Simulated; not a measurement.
A series of calculations on BNH5Cl

### Relaxation

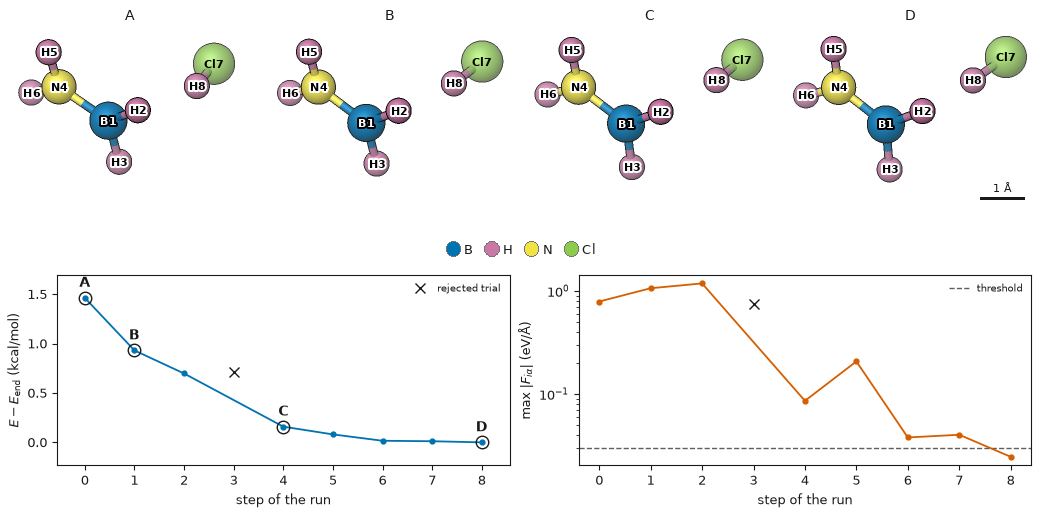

Frames of a relaxation of BNH₅Cl, marked on the history of the run. Style: ball-and-stick. Shown face on.

The run was meant to prepare an end point of a later path (reaction) calculation, from a guessed geometry; whether the relaxed structure still is that end point isn't judged here.

Theory: RKS PBE-D4/def2-SVP. Settings: no spin polarisation; force threshold 0.03 eV/Å; at most 50 steps.

> Describe the path.

Over 7 accepted moves (8 points after the start) the energy falls by 1.46 kcal/mol. The largest force component goes from 0.79 to 0.025 eV/Å. The line search rejected the trial step at point 3 of the run, counted from 0. The atom that moves furthest after the best rigid fit is Cl7 (0.35 Å). Largest moves by element: Cl 0.35 Å, H 0.29 Å, B 0.11 Å, N 0.02 Å. Near-neighbour distances that change, for instance: Cl7–H8 1.339 → 1.310 Å, B1–H2 1.205 → 1.225 Å. From step 0 to 1: Cl7 moves most (0.20 Å), energy −0.53 kcal/mol. From step 1 to 4: H3 moves most (0.14 Å), energy −0.77 kcal/mol. From step 4 to 8: Cl7 moves most (0.14 Å), energy −0.16 kcal/mol.

```csv
step,"E − E(0), kcal/mol","largest force component, eV/Å",note
0,0.00,0.7908,
1,-0.53,1.0645,
2,-0.77,1.1850,
3,-0.75,0.7529,rejected
4,-1.30,0.0862,
5,-1.38,0.2077,
6,-1.45,0.0380,
7,-1.45,0.0404,
8,-1.46,0.0247,
```

### Relaxation

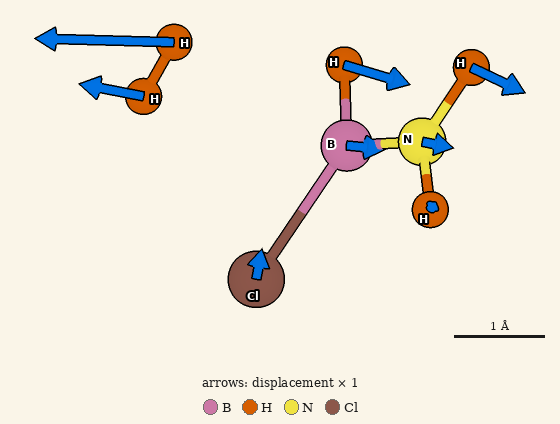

A relaxation of BNH$_{5}$Cl. The starting structure is drawn; blue arrows show the displacements, at their true length. The two geometries are superimposed by the best rigid fit.

A ball-and-stick model, seen at a tilt.

The run was meant to prepare an end point of a later path (reaction) calculation, from a guessed geometry; whether the relaxed structure still is that end point isn't judged here.

Level of theory: RKS PBE-D4/def2-SVP.

Input
```yaml
crystal:
  periodic: [false, false, false]
  atoms:
    - { symbol: B, position_ang: [-0.096394, 0.512906, -0.395138] }
    - { symbol: H, position_ang: [-0.149669, -0.10085, 1.923384] }
    - { symbol: H, position_ang: [0.861735, -0.22661, -0.37895] }
    - { symbol: "N", position_ang: [-1.34473, 0.072994, -0.834883] }
    - { symbol: H, position_ang: [-1.508952, -0.907603, -1.068894] }
    - { symbol: H, position_ang: [-2.16528, 0.675729, -0.913134] }
    - { symbol: Cl, position_ang: [0.116264, 2.274245, 0.070777] }
    - { symbol: H, position_ang: [-0.013174, 0.600189, 2.026539] }
basis:
  gaussian: { orbitals: def2-SVP }
hamiltonian:
  xc: pbe
  dispersion: d4
relax:
  f_tol: 0.03
  max_steps: 50
```

Launched with:
```bash
dft run input.yaml --threads 1 --pin off --max-ram 2048MiB --backend cpu --events-out ev --progress --plain --runs-dir out
```

**Atoms of which element are displaced furthest, and by how much?**

Hydrogen: up to 1.59 Å, against 0.46 Å for boron.

**What did the optimiser do to the structure, and how much energy did it gain?**

Over 22 accepted moves (27 points after the start) the energy falls by 0.217 eV. The largest force component goes from 1.9 to 0.01 eV/Å. The line search rejected the trial steps at points 4, 7, 11, 20, 25 of the run, counted from 0. The forces were under the threshold at step 8 (counted from 0), but the run went on from there. The largest move after the best rigid fit is that of H2, 1.59 Å. Largest moves by element: H 1.59 Å, B 0.46 Å, N 0.37 Å, Cl 0.36 Å. Among the contacts that change: B1–Cl7 1.834 → 1.784 Å, H2–H8 0.722 → 0.770 Å.

Limits of the set-up: the start holds two separate molecules, 2.4 Å apart at their closest, whose relative position is a soft coordinate.

### Path

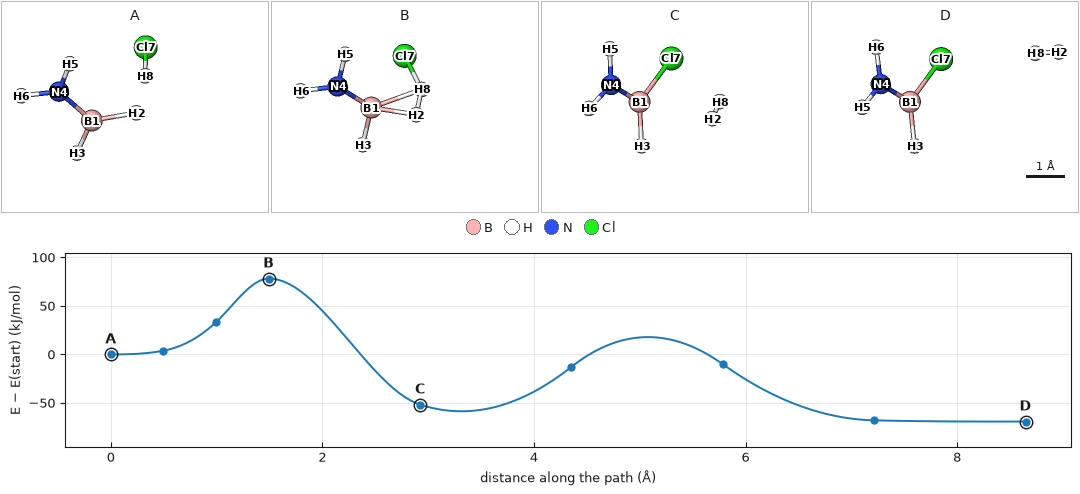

A nudged-elastic-band calculation for BNH5Cl. Images are numbered from 0 (start) to 8 (end). Frames A to D are images 0, 3, 4, 8. The picture is a ball-and-stick view, seen from a free direction.

Method: RKS PBE-D4/def2-SVP. Run with 7 movable images; climbing image; force threshold 0.03 eV/Å; iteration limit 60; starting path through a guess of the saddle point.

Read off the barrier and say what moves.

Answer. The energy climbs by 78.3 kJ/mol to image 3 and then falls by 147.5 kJ/mol, so the end point sits at −69.2 kJ/mol. The profile has 2 maxima (images 3, 6) with a dip at image 4 (−51.7 kJ/mol), so the process runs in steps. The path has more than one stage, and so few images may leave a stage unresolved. Breaking: B1–H2 (1.22 → 1.36 at the top → 4.31 Å), Cl7–H8 (1.31 → 1.68 at the top → 2.95 Å). Forming: B1–Cl7 (3.37 → 2.19 at the top → 1.78 Å), H2–H8 (1.73 → 0.98 at the top → 0.77 Å). The band converged in 47 iterations. The largest component of the band force went from 11 to 0.028 eV/Å. The climbing image converged on the top of the path. Its vibrational analysis gives one imaginary mode (663i cm⁻¹), as a transition state must have.

The run took 7.1 min on 1 thread of Arm Neoverse V2, with other jobs on the host, peak memory 0.12 GiB.
